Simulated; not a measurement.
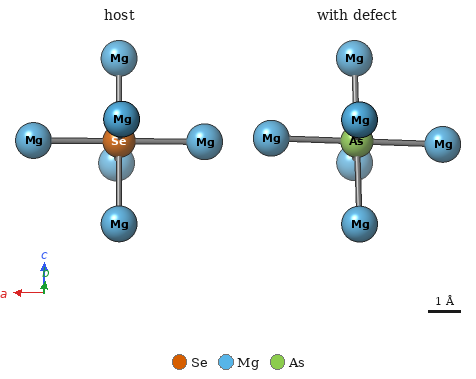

Left: perfect MgSe. Right: the same region with one point defect, after relaxing the atoms in a supercell of 64 sites. A ball-and-stick model of the atoms within 3.3 Å of one point, seen from a free direction.

The calculation used DFT, PBEsol, PAW, plane waves. Settings: plane-wave cutoff 420 eV; k-point mesh 1 × 1 × 1; mesh shifted by (0.25, 0.25, 0.25); collinear spin. Fermi-Dirac smearing of 0.01 eV. The axes drawn are those of the host's conventional cell.

Q: What kind of defect was made?

A: A selenium atom is replaced by arsenic.

The charge state of the cell is 0.

Q: What does the relaxation do around it?

A: In the host the Se atom has 6 Mg at 2.72 Å; the As atom ends with 6 Mg at 2.68 to 2.73 Å. Of the host's atoms, a magnesium atom moves furthest from its site, by 0.08 Å. The cell's net moment is 1.00 μB.

Time and hardware: the PBEsol relaxation behind this (64 atoms in its input) took 11 s (wall time) on one NVIDIA GB300 GPU, with 8 threads of Arm Neoverse V2. The machine was shared with other jobs. The program was a development build.
